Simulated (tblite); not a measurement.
## C4H7NSi: geometry relaxation

C4H7NSi, computed with GFN2-xTB geometry optimisation, gas phase (tblite 0.8.0).

It belongs to a series of runs on one base structure; here: constitutional isomer.

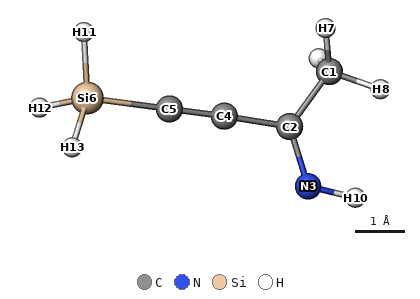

Fig. 1: The structure as given in the input (ball-and-stick view, seen at a tilt; atoms are numbered from 1 in the order of the input).

Results in brief

```tsv
quantity	value
outcome	converged
total energy	−454.1606 eV
hardware	1 CPU thread, shared host
wall time	0.65 s
peak memory	0.18 GiB
```

Input file
```
{"job": {"kind": "relax", "xc": "GFN2-xTB", "basis": "xTB"}, "charge": 0, "multiplicity": 1}
C     -2.169100     0.803300    -0.579100
C     -1.303600    -0.381700    -0.465300
N     -1.721300    -1.603700    -0.542300
C      0.125800    -0.235400    -0.230700
C      1.311800    -0.141100    -0.006500
Si     3.101000    -0.001700     0.291500
H     -1.717300     1.635300    -1.169000
H     -3.115300     0.459100    -1.060200
H     -2.494700     1.175100     0.426800
H     -2.757900    -1.788300    -0.710200
H      3.505200     1.306900    -0.211000
H      3.401700    -0.110800     1.732900
H      3.829300    -1.116300    -0.356000
```

The first line tells a small driver script what to run in tblite; the rest is the geometry in Å.

Launch command:
```bash
OMP_NUM_THREADS=1 python <driver script> task.json out
```

Log
```
step      E/eV     max force
  0    -453.90863    2.384
  1    -454.03896    1.216
  2    -454.06814    0.979
  3    -454.08907    0.516
  4    -454.10794    0.527
  5    -454.10960    1.206
  6    -454.11837    0.254
  7    -454.12191    0.185
  8    -454.12479    0.232
  9    -454.12789    0.206
 10    -454.13093    0.153
 11    -454.13367    0.148
 12    -454.13594    0.155
 13    -454.13775    0.115
 14    -454.13934    0.123
 15    -454.14092    0.112
 16    -454.14270    0.134
 17    -454.14454    0.114
 18    -454.14586    0.089
 19    -454.14650    0.072
 20    -454.14687    0.054
 21    -454.14726    0.057
 22    -454.14780    0.078
 23    -454.14850    0.087
 24    -454.14915    0.069
 25    -454.14955    0.040
 26    -454.14976    0.030
 27    -454.14992    0.031
 28    -454.15012    0.043
 29    -454.15042    0.053
 30    -454.15080    0.055
 31    -454.15117    0.052
 32    -454.15151    0.052
 33    -454.15188    0.053
 34    -454.15236    0.079
 35    -454.15288    0.090
 36    -454.15333    0.066
 37    -454.15367    0.057
 38    -454.15398    0.050
 39    -454.15438    0.074
 40    -454.15482    0.074
 41    -454.15522    0.049
 42    -454.15559    0.045
 43    -454.15606    0.069
 44    -454.15659    0.083
 45    -454.15701    0.064
 46    -454.15726    0.048
 47    -454.15742    0.048
 48    -454.15762    0.052
 49    -454.15785    0.047
 50    -454.15800    0.025
 51    -454.15806    0.015
 52    -454.15809    0.015
 53    -454.15813    0.014
 54    -454.15815    0.011
 55    -454.15817    0.012
 56    -454.15819    0.013
 57    -454.15822    0.017
 58    -454.15826    0.020
 59    -454.15832    0.021
 60    -454.15839    0.029
 61    -454.15847    0.026
 62    -454.15855    0.023
 63    -454.15861    0.021
 64    -454.15866    0.022
 65    -454.15873    0.036
 66    -454.15884    0.045
 67    -454.15900    0.044
 68    -454.15915    0.030
 69    -454.15926    0.027
 70    -454.15933    0.030
 71    -454.15943    0.032
 72    -454.15959    0.031
 73    -454.15987    0.033
 74    -454.16013    0.032
 75    -454.16027    0.040
 76    -454.16021    0.054
 77    -454.16042    0.030
 78    -454.16049    0.027
 79    -454.16063    0.008
```

Trajectory as extended XYZ (Å, eV, eV/Å), 17 of the 80 frames kept, from step=0 to step=79
```
13
Properties=species:S:1:pos:R:3:forces:R:3 step=0 energy=-453.90863
C    -2.1691    0.8033   -0.5791   -1.1830   0.9530  -0.0790
C    -1.3036   -0.3817   -0.4653    0.4480  -2.3380   0.1320
N    -1.7213   -1.6037   -0.5423   -0.3870   0.9350  -0.0680
C     0.1258   -0.2354   -0.2307   -1.0120   0.0250  -0.1010
C     1.3118   -0.1411   -0.0065   -0.9370  -0.0980  -0.1670
Si    3.1010   -0.0017    0.2915    0.9820  -0.3090   0.3190
H    -1.7173    1.6353   -1.1690   -0.3160  -0.6260   0.5610
H    -3.1153    0.4591   -1.0602    0.5640   0.4420   0.0790
H    -2.4947    1.1751    0.4268    0.5850  -0.1460  -0.7020
H    -2.7579   -1.7883   -0.7102    1.5430   0.7370   0.2540
H     3.5052    1.3069   -0.2110    0.0770   0.0920  -0.0750
H     3.4017   -0.1108    1.7329   -0.1610   0.0880  -0.1330
H     3.8293   -1.1163   -0.3560   -0.2030   0.2460  -0.0220
13
Properties=species:S:1:pos:R:3:forces:R:3 step=5 energy=-454.10960
C    -2.1901    0.7892   -0.5800   -0.1160   0.1040  -0.0170
C    -1.3112   -0.4224   -0.4590    0.2430  -0.0560   0.0120
N    -1.6953   -1.6238   -0.5391   -0.2980  -0.1110  -0.0290
C     0.0805   -0.2342   -0.2281    1.1580   0.2130   0.2610
C     1.2791   -0.1465   -0.0124   -0.9360  -0.0690  -0.1530
Si    3.1049   -0.0102    0.2990   -0.0550   0.0290  -0.0050
H    -1.7292    1.6006   -1.1352    0.1850  -0.0410  -0.0610
H    -3.1113    0.4986   -1.0790   -0.1360   0.0410  -0.0440
H    -2.4471    1.1777    0.4044    0.0690  -0.0620   0.1090
H    -2.6989   -1.7275   -0.7003    0.1020  -0.0680   0.0020
H     3.5136    1.3052   -0.2155    0.0000  -0.0850   0.0100
H     3.3847   -0.1016    1.7369   -0.1190   0.0410  -0.0270
H     3.8159   -1.1046   -0.3706   -0.0970   0.0630  -0.0590
13
Properties=species:S:1:pos:R:3:forces:R:3 step=10 energy=-454.13093
C    -2.1903    0.7846   -0.5828    0.1060  -0.0060   0.0060
C    -1.3005   -0.4318   -0.4585   -0.1420   0.0050  -0.0060
N    -1.6941   -1.6325   -0.5353    0.0540   0.0650   0.0120
C     0.0875   -0.2174   -0.2133   -0.0970  -0.0670  -0.0200
C     1.2772   -0.1446   -0.0085   -0.0520   0.0380   0.0150
Si    3.0936   -0.0075    0.2999    0.0380   0.0270  -0.0030
H    -1.6970    1.5805   -1.1370    0.0370  -0.0150  -0.0070
H    -3.1254    0.5206   -1.0846    0.1180   0.0230   0.0940
H    -2.4202    1.1636    0.4153    0.0180  -0.0300  -0.0460
H    -2.6933   -1.7267   -0.7031   -0.0340  -0.0750  -0.0240
H     3.5167    1.2924   -0.2170    0.0320   0.0830  -0.0350
H     3.3518   -0.0905    1.7355   -0.0570   0.0060   0.0800
H     3.7895   -1.0902   -0.3894   -0.0210  -0.0550  -0.0660
13
Properties=species:S:1:pos:R:3:forces:R:3 step=15 energy=-454.14092
C    -2.1684    0.7869   -0.5824   -0.0120  -0.0030   0.0190
C    -1.3076   -0.4403   -0.4568    0.0160  -0.0550  -0.0010
N    -1.6974   -1.6401   -0.5327   -0.0190  -0.0640  -0.0140
C     0.0771   -0.2253   -0.2058   -0.0030  -0.0670  -0.0050
C     1.2645   -0.1290   -0.0008    0.0770   0.0430   0.0070
Si    3.0860    0.0025    0.2982    0.0190   0.0190  -0.0030
H    -1.6571    1.5673   -1.1411    0.0000   0.0230   0.0350
H    -3.1108    0.5418   -1.0696   -0.0090  -0.0010  -0.0420
H    -2.3915    1.1543    0.4188    0.0460   0.1010   0.0180
H    -2.6932   -1.7506   -0.7117   -0.0270  -0.0180  -0.0110
H     3.5276    1.3022   -0.2256   -0.0140  -0.0420   0.0340
H     3.3084   -0.0799    1.7485   -0.0130   0.0000  -0.1020
H     3.7582   -1.0894   -0.4180   -0.0630   0.0630   0.0650
13
Properties=species:S:1:pos:R:3:forces:R:3 step=20 energy=-454.14687
C    -2.1518    0.7853   -0.5760    0.0020  -0.0080   0.0050
C    -1.3101   -0.4604   -0.4537    0.0090   0.0020   0.0090
N    -1.7054   -1.6581   -0.5364   -0.0360   0.0040  -0.0240
C     0.0756   -0.2523   -0.2020    0.0030   0.0020   0.0040
C     1.2582   -0.1066    0.0021   -0.0280  -0.0030  -0.0320
Si    3.0778    0.0172    0.2940   -0.0350   0.0150  -0.0060
H    -1.6304    1.5613   -1.1335    0.0300  -0.0440  -0.0110
H    -3.0977    0.5577   -1.0662   -0.0050   0.0070   0.0160
H    -2.3586    1.1743    0.4217    0.0100  -0.0130   0.0020
H    -2.7000   -1.7719   -0.7208   -0.0200   0.0200  -0.0010
H     3.5348    1.3075   -0.2246    0.0110   0.0410   0.0030
H     3.2786   -0.0732    1.7400    0.0420  -0.0010   0.0230
H     3.7247   -1.0804   -0.4237    0.0170  -0.0200   0.0130
13
Properties=species:S:1:pos:R:3:forces:R:3 step=25 energy=-454.14955
C    -2.1423    0.7804   -0.5699    0.0120   0.0080  -0.0060
C    -1.3160   -0.4742   -0.4508   -0.0190  -0.0270  -0.0140
N    -1.7231   -1.6664   -0.5488    0.0030  -0.0270   0.0250
C     0.0699   -0.2682   -0.1997   -0.0140  -0.0150  -0.0170
C     1.2512   -0.0954   -0.0114    0.0190  -0.0080   0.0170
Si    3.0692    0.0321    0.2913    0.0310  -0.0070   0.0110
H    -1.6021    1.5362   -1.1352    0.0000   0.0220  -0.0250
H    -3.0937    0.5687   -1.0563   -0.0050   0.0020   0.0200
H    -2.3355    1.1805    0.4254    0.0040  -0.0060   0.0130
H    -2.7197   -1.7699   -0.7278   -0.0150   0.0320  -0.0190
H     3.5400    1.3241   -0.2189   -0.0230  -0.0170   0.0080
H     3.2851   -0.0692    1.7370   -0.0020   0.0200  -0.0110
H     3.7125   -1.0781   -0.4139    0.0080   0.0230  -0.0020
13
Properties=species:S:1:pos:R:3:forces:R:3 step=30 energy=-454.15080
C    -2.1355    0.7785   -0.5705   -0.0130   0.0010  -0.0010
C    -1.3174   -0.4829   -0.4539    0.0360   0.0240   0.0070
N    -1.7349   -1.6721   -0.5460   -0.0320   0.0270  -0.0340
C     0.0702   -0.2794   -0.2046    0.0490  -0.0160   0.0180
C     1.2504   -0.0994   -0.0104   -0.0430  -0.0320   0.0040
Si    3.0698    0.0337    0.2934   -0.0410  -0.0020  -0.0050
H    -1.5971    1.5317   -1.1430   -0.0130  -0.0060   0.0140
H    -3.0944    0.5736   -1.0446   -0.0020  -0.0120  -0.0140
H    -2.3234    1.1773    0.4271    0.0470   0.0070  -0.0050
H    -2.7320   -1.7564   -0.7361    0.0010  -0.0140   0.0190
H     3.5323    1.3266   -0.2147   -0.0070   0.0260  -0.0170
H     3.2906   -0.0595    1.7365   -0.0040   0.0050   0.0310
H     3.7171   -1.0711   -0.4123    0.0220  -0.0080  -0.0170
13
Properties=species:S:1:pos:R:3:forces:R:3 step=35 energy=-454.15288
C    -2.1179    0.7750   -0.5688    0.0240   0.0050   0.0110
C    -1.3192   -0.4997   -0.4596   -0.0430  -0.0180  -0.0200
N    -1.7655   -1.6778   -0.5579    0.0440  -0.0160  -0.0190
C     0.0704   -0.3188   -0.2070   -0.0870   0.0230  -0.0030
C     1.2440   -0.1144   -0.0038    0.0730  -0.0300   0.0100
Si    3.0613    0.0428    0.2964    0.0380   0.0080   0.0080
H    -1.5802    1.5178   -1.1539    0.0100   0.0030  -0.0240
H    -3.0897    0.5830   -1.0231    0.0190   0.0050   0.0260
H    -2.2674    1.1810    0.4316   -0.0140   0.0180   0.0070
H    -2.7639   -1.7408   -0.7470   -0.0080   0.0040   0.0120
H     3.5129    1.3425   -0.2130   -0.0360  -0.0200  -0.0060
H     3.2883   -0.0360    1.7426   -0.0150  -0.0110  -0.0290
H     3.7226   -1.0540   -0.4155   -0.0040   0.0300   0.0260
13
Properties=species:S:1:pos:R:3:forces:R:3 step=40 energy=-454.15482
C    -2.1040    0.7752   -0.5661   -0.0270   0.0130   0.0040
C    -1.3217   -0.5095   -0.4684    0.0220   0.0180   0.0280
N    -1.7813   -1.6816   -0.5748   -0.0070   0.0150   0.0160
C     0.0676   -0.3352   -0.2085    0.0700  -0.0190  -0.0120
C     1.2443   -0.1504    0.0027   -0.0570  -0.0090  -0.0170
Si    3.0588    0.0467    0.3012   -0.0320  -0.0060  -0.0080
H    -1.5737    1.5092   -1.1700    0.0160  -0.0180   0.0080
H    -3.0856    0.5887   -0.9987   -0.0290   0.0160   0.0030
H    -2.2322    1.1882    0.4347    0.0100   0.0220  -0.0060
H    -2.7847   -1.7245   -0.7489    0.0360  -0.0240  -0.0230
H     3.4797    1.3504   -0.2170   -0.0230   0.0250  -0.0140
H     3.2884   -0.0227    1.7446   -0.0040  -0.0110   0.0200
H     3.7399   -1.0341   -0.4098    0.0250  -0.0190   0.0020
13
Properties=species:S:1:pos:R:3:forces:R:3 step=44 energy=-454.15659
C    -2.0839    0.7761   -0.5587   -0.0050   0.0070  -0.0020
C    -1.3249   -0.5244   -0.4703   -0.0500   0.0050  -0.0070
N    -1.8017   -1.6880   -0.5901    0.0280  -0.0080   0.0230
C     0.0663   -0.3716   -0.2159   -0.0790  -0.0020   0.0020
C     1.2390   -0.1864    0.0070    0.0760   0.0320  -0.0100
Si    3.0455    0.0561    0.3031    0.0640  -0.0100   0.0050
H    -1.5491    1.4868   -1.1856    0.0010  -0.0030  -0.0140
H    -3.0817    0.6104   -0.9619   -0.0170   0.0030  -0.0060
H    -2.1745    1.2101    0.4365    0.0170   0.0020   0.0230
H    -2.8042   -1.7192   -0.7641   -0.0090  -0.0090  -0.0220
H     3.4333    1.3694   -0.2248   -0.0350  -0.0230   0.0150
H     3.2759   -0.0073    1.7486   -0.0060   0.0030  -0.0170
H     3.7555   -1.0115   -0.4027    0.0140   0.0020   0.0120
13
Properties=species:S:1:pos:R:3:forces:R:3 step=49 energy=-454.15785
C    -2.0863    0.7796   -0.5574   -0.0050   0.0030   0.0000
C    -1.3279   -0.5212   -0.4697    0.0190   0.0020   0.0170
N    -1.7998   -1.6869   -0.5887   -0.0100   0.0100  -0.0110
C     0.0650   -0.3685   -0.2145    0.0370   0.0010   0.0200
C     1.2431   -0.1990    0.0003   -0.0450   0.0040  -0.0140
Si    3.0500    0.0494    0.3036   -0.0380  -0.0090  -0.0090
H    -1.5526    1.4834   -1.1937   -0.0120   0.0040   0.0020
H    -3.0883    0.6161   -0.9528    0.0070   0.0010   0.0110
H    -2.1656    1.2182    0.4381    0.0150  -0.0080  -0.0230
H    -2.8012   -1.7220   -0.7716    0.0090  -0.0090   0.0020
H     3.4051    1.3688   -0.2264    0.0100   0.0070   0.0020
H     3.2764   -0.0079    1.7486   -0.0020   0.0010   0.0060
H     3.7778   -1.0095   -0.3947    0.0150  -0.0070  -0.0030
13
Properties=species:S:1:pos:R:3:forces:R:3 step=54 energy=-454.15815
C    -2.0781    0.7794   -0.5557    0.0010  -0.0010   0.0000
C    -1.3301   -0.5274   -0.4690   -0.0010   0.0000  -0.0090
N    -1.8081   -1.6897   -0.5943    0.0010  -0.0030   0.0040
C     0.0624   -0.3814   -0.2113   -0.0070   0.0030   0.0010
C     1.2397   -0.2054   -0.0015    0.0060   0.0000   0.0020
Si    3.0441    0.0511    0.3028    0.0070   0.0030   0.0000
H    -1.5457    1.4760   -1.2009   -0.0060  -0.0020  -0.0090
H    -3.0860    0.6244   -0.9379   -0.0050  -0.0050   0.0060
H    -2.1389    1.2234    0.4376    0.0010   0.0070   0.0080
H    -2.8090   -1.7214   -0.7787    0.0000   0.0020  -0.0050
H     3.3908    1.3739   -0.2261    0.0080  -0.0020   0.0010
H     3.2701   -0.0005    1.7488   -0.0050  -0.0040  -0.0030
H     3.7845   -1.0018   -0.3927    0.0000   0.0020   0.0030
13
Properties=species:S:1:pos:R:3:forces:R:3 step=59 energy=-454.15832
C    -2.0816    0.7804   -0.5559   -0.0080  -0.0040   0.0020
C    -1.3298   -0.5242   -0.4694    0.0000  -0.0030   0.0210
N    -1.8041   -1.6882   -0.5927   -0.0010   0.0030  -0.0130
C     0.0617   -0.3763   -0.2083    0.0130   0.0070  -0.0130
C     1.2405   -0.2037   -0.0033    0.0040   0.0020   0.0000
Si    3.0454    0.0497    0.3013    0.0030   0.0000   0.0050
H    -1.5553    1.4770   -1.2066   -0.0080  -0.0070   0.0050
H    -3.0908    0.6196   -0.9329   -0.0020   0.0030   0.0070
H    -2.1400    1.2263    0.4375    0.0070   0.0010  -0.0180
H    -2.8041   -1.7226   -0.7813   -0.0060  -0.0020   0.0000
H     3.3975    1.3716   -0.2250    0.0050   0.0040  -0.0030
H     3.2670   -0.0057    1.7471   -0.0020   0.0010   0.0130
H     3.7893   -1.0034   -0.3894   -0.0030  -0.0060  -0.0080
13
Properties=species:S:1:pos:R:3:forces:R:3 step=64 energy=-454.15866
C    -2.0803    0.7786   -0.5529    0.0030   0.0040   0.0030
C    -1.3312   -0.5276   -0.4674    0.0080   0.0040  -0.0200
N    -1.8086   -1.6893   -0.6004    0.0070  -0.0010  -0.0040
C     0.0616   -0.3804   -0.2081    0.0040  -0.0050  -0.0030
C     1.2409   -0.2078   -0.0051   -0.0080   0.0100  -0.0100
Si    3.0453    0.0528    0.3017   -0.0060  -0.0080   0.0070
H    -1.5658    1.4642   -1.2239   -0.0010  -0.0040  -0.0100
H    -3.0986    0.6197   -0.9051   -0.0010  -0.0060   0.0080
H    -2.1119    1.2387    0.4342   -0.0030   0.0090   0.0110
H    -2.8084   -1.7192   -0.7926    0.0090   0.0000   0.0100
H     3.4015    1.3749   -0.2238   -0.0090  -0.0100   0.0070
H     3.2544   -0.0060    1.7497    0.0070   0.0080   0.0050
H     3.7966   -0.9980   -0.3853   -0.0100  -0.0020  -0.0050
13
Properties=species:S:1:pos:R:3:forces:R:3 step=69 energy=-454.15926
C    -2.0879    0.7789   -0.5487   -0.0040   0.0000  -0.0020
C    -1.3278   -0.5217   -0.4702   -0.0030   0.0040  -0.0110
N    -1.7976   -1.6857   -0.6114    0.0010   0.0040   0.0100
C     0.0648   -0.3714   -0.2134   -0.0050   0.0130  -0.0130
C     1.2446   -0.1970   -0.0152    0.0000  -0.0060   0.0100
Si    3.0483    0.0469    0.3071   -0.0060   0.0060  -0.0040
H    -1.5995    1.4529   -1.2509   -0.0040   0.0040   0.0080
H    -3.1152    0.6055   -0.8671    0.0020  -0.0010   0.0040
H    -2.0958    1.2599    0.4294    0.0230  -0.0110  -0.0100
H    -2.7982   -1.7195   -0.7975    0.0020  -0.0090   0.0000
H     3.4169    1.3657   -0.2156   -0.0030   0.0120   0.0070
H     3.2442   -0.0114    1.7573    0.0090  -0.0020  -0.0060
H     3.7989   -1.0024   -0.3827   -0.0120  -0.0140   0.0090
13
Properties=species:S:1:pos:R:3:forces:R:3 step=74 energy=-454.16013
C    -2.0860    0.7776   -0.5419    0.0040   0.0070  -0.0210
C    -1.3273   -0.5230   -0.4834    0.0050  -0.0080   0.0110
N    -1.7978   -1.6853   -0.6332    0.0070  -0.0170  -0.0130
C     0.0658   -0.3722   -0.2318    0.0120  -0.0070   0.0060
C     1.2438   -0.1994   -0.0226   -0.0010   0.0030   0.0010
Si    3.0439    0.0481    0.3140    0.0100   0.0070   0.0020
H    -1.6462    1.4229   -1.3009   -0.0210   0.0120  -0.0150
H    -3.1340    0.5975   -0.7775   -0.0040   0.0320   0.0040
H    -2.0122    1.2931    0.4148   -0.0060  -0.0130   0.0110
H    -2.7993   -1.7180   -0.8156    0.0030  -0.0050   0.0120
H     3.4174    1.3698   -0.1980   -0.0060   0.0050  -0.0050
H     3.2280   -0.0081    1.7658    0.0080  -0.0100   0.0000
H     3.7995   -1.0026   -0.3686   -0.0110  -0.0030   0.0090
13
Properties=species:S:1:pos:R:3:forces:R:3 step=79 energy=-454.16063
C    -2.0919    0.7784   -0.5437   -0.0010  -0.0030   0.0070
C    -1.3242   -0.5181   -0.4887   -0.0060   0.0000  -0.0030
N    -1.7860   -1.6843   -0.6367    0.0010  -0.0010  -0.0010
C     0.0686   -0.3613   -0.2386   -0.0070  -0.0010   0.0000
C     1.2457   -0.1886   -0.0249    0.0050   0.0040   0.0050
Si    3.0462    0.0471    0.3167    0.0050   0.0000   0.0020
H    -1.6712    1.4240   -1.3132    0.0020   0.0040  -0.0050
H    -3.1432    0.5952   -0.7605   -0.0070   0.0020  -0.0010
H    -2.0064    1.2967    0.4108    0.0040  -0.0020  -0.0020
H    -2.7882   -1.7261   -0.8120   -0.0010  -0.0020  -0.0010
H     3.4277    1.3680   -0.1924    0.0000  -0.0060  -0.0040
H     3.2298   -0.0162    1.7682    0.0050  -0.0030   0.0020
H     3.7886   -1.0143   -0.3640    0.0000   0.0080   0.0020
```

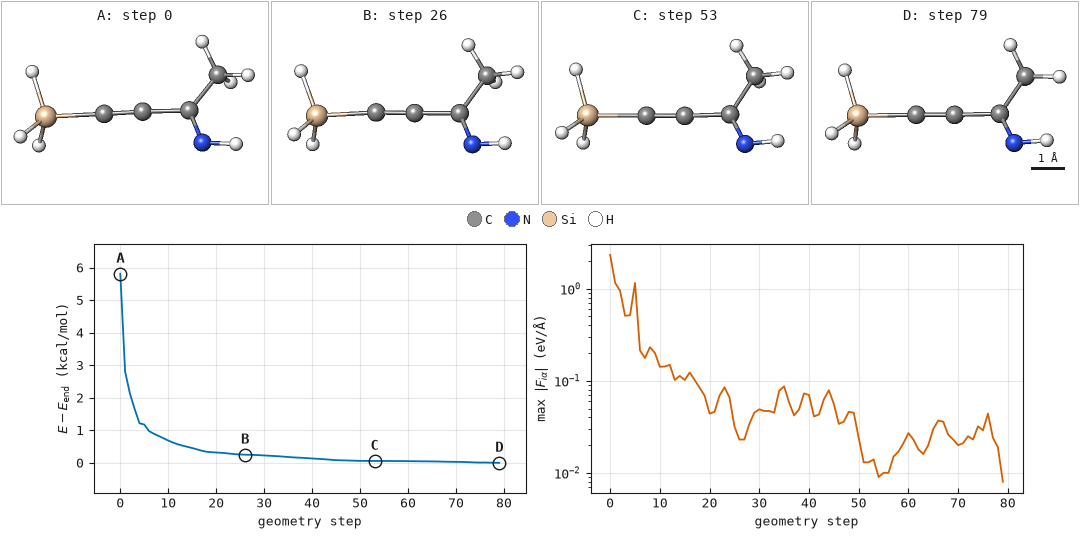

Fig. 2: Frames of the relaxation (ball-and-stick view, seen at a tilt) above the curves, on which the letters mark them (steps are counted from 0).

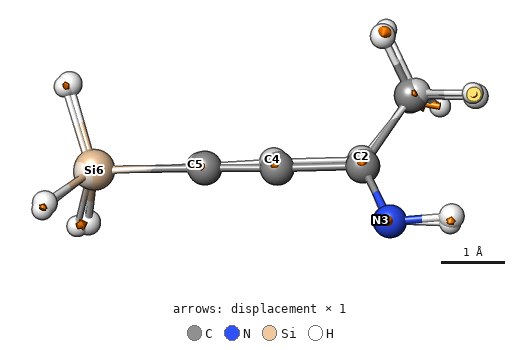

Fig. 3: Start (faint) and end (solid) with the displacements as orange arrows, at true length (ball-and-stick view, seen at a tilt). The two geometries are laid on each other by the best rigid fit. The largest move after the best rigid fit is that of H9, 0.50 Å. Largest moves by element: H 0.50 Å, N 0.15 Å, C 0.14 Å, Si 0.08 Å. Among the contacts that change: N3–H10 1.066 → 1.018 Å, C1–C2 1.472 → 1.508 Å, C2–C4 1.456 → 1.424 Å, C2–N3 1.294 → 1.263 Å. Among the angles that change: C1–C2–C4 120.6° → 114.2°, H12–Si6–H13 105.7° → 111.5°, H8–C1–H9 104.1° → 109.3°. After 79 geometry steps the energy has fallen by 5.81 kcal/mol. The largest force component goes from 2.3 to 0.008 eV/Å. (Atoms are counted from 1 in the order of the input.)

Hardware used: one thread of Arm Neoverse N1. The machine was shared with other jobs.
